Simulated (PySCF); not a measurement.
**CH3F3Si (methyltrifluorosilane) at PBE/6-31G(d) (spherical functions)**

What is the energy change on altering one bond length of CH3F3Si (methyltrifluorosilane) at PBE/6-31G* (spherical functions)? 

The results are computed with PySCF 2.14.0.

1 further run of the same task is left out (set aside as unsound or not needed).

**1. The molecule**

CH3F3Si: 8 atoms, total charge 0, spin state singlet. As SMILES, `C[Si](F)(F)F`. The coordinates come from a PBE0-D4/def2-TZVP relaxation.

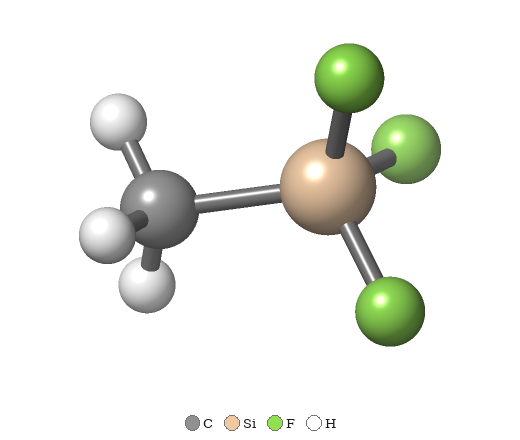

Viewed from a chosen angle; carbon grey, silicon light orange, fluorine green, hydrogen white.

**2. A single-point energy at PBE/6-31G(d) (spherical functions)**

Contents of mol.xyz:

```xyz
8

C     -0.805300    -0.182700     0.524000
Si     0.702800     0.141500    -0.456400
F      1.973400    -0.547200     0.179200
F      0.569400    -0.403000    -1.932400
F      1.014000     1.686000    -0.557800
H     -1.002200    -1.255200     0.579500
H     -0.690300     0.199900     1.540100
H     -1.669800     0.303700     0.067900
```

Contents of input.py:

```python
from pyscf import gto, dft

molecule = gto.M(
    atom='mol.xyz',
    charge=0,
    verbose=4,
    basis='6-31g*',
    max_memory=1860,
)

ks = dft.RKS(molecule, xc='pbe')
ks.grids.level = 5
ks.conv_tol = 1e-10
ks.kernel()
if not ks.converged:
    ks = ks.newton().run(ks.mo_coeff, ks.mo_occ)

e_final = ks.e_tot
print('E = %.10f Eh' % e_final)
```

Started as:

```sh
$ OMP_NUM_THREADS=1 python input.py
```

What it wrote:

```text
PySCF version 2.14.0

[... 79 lines left out ...]
converged SCF energy = -628.614779849622
E = -628.6147798496 Eh
```

Run time: 22 s. Hardware: 1 thread of Intel Xeon Platinum 8259CL at 2.50GHz (Skylake/Cascade Lake), shared host; peak memory 0.41 GiB.

**3. The distorted shape, same level**

Contents of input.xyz:

```xyz
8
CH3F3Si
C     -1.821778     0.368259     0.015521
Si    -0.313678     0.692459    -0.964879
F      1.973400    -0.547200     0.179200
F     -0.447078     0.147959    -2.440879
F     -0.002478     2.236959    -1.066279
H     -2.018678    -0.704241     0.071021
H     -1.706778     0.750859     1.031621
H     -2.686278     0.854659    -0.440579
```

Contents of input.py:

```python
from pyscf import gto, dft

mol = gto.M(
    atom='input.xyz',
    max_memory=1860,
    basis='6-31g*',
    verbose=3,
    spin=0,
)

mf = dft.RKS(mol)
mf.xc = 'pbe'
mf.grids.level = 5
mf.conv_tol = 1e-10
mf.kernel()
if not mf.converged:
    mf = mf.newton().run(mf.mo_coeff, mf.mo_occ)

etot = mf.e_tot
print('Final energy', etot)
```

Started as:

```sh
$ OMP_NUM_THREADS=1 python input.py
```

What it wrote:

```text
converged SCF energy = -628.433416720319
Final energy -628.4334167203192
```

It took 26 s on 1 thread of Intel Xeon Platinum 8259CL at 2.50GHz (Skylake/Cascade Lake), shared host; peak memory 0.41 GiB.

**4. What came out**

At PBE/6-31G* (spherical functions):

| quantity | value |
| --- | --- |
| first shape: total energy | -628.61478 Eh |
| first shape: dipole moment | 2.23 D |
| first shape: HOMO energy | -8.54 eV |
| first shape: LUMO energy | 0.78 eV |
| first shape: HOMO–LUMO gap | 9.32 eV |
| distorted shape: total energy | -628.43342 Eh |
| distorted shape: dipole moment | 5.75 D |
| distorted shape: HOMO energy | -5.38 eV |
| distorted shape: LUMO energy | -4.17 eV |
| distorted shape: HOMO–LUMO gap | 1.21 eV |
| energy change with the Si2–F3 bond stretched from 1.579 to 2.842 Å | 4.935 eV |

What this shows: One bond (distorted shape) is far stretched, which a spin-restricted single reference describes badly; a broken-symmetry solution may lie lower. With the Si2–F3 bond stretched from 1.579 to 2.842 Å the energy rises by 4.94 eV (476 kJ/mol). The first shape isn't relaxed at this level, so the change isn't measured from a minimum. A restricted reference can't describe the breaking bond well at this length.
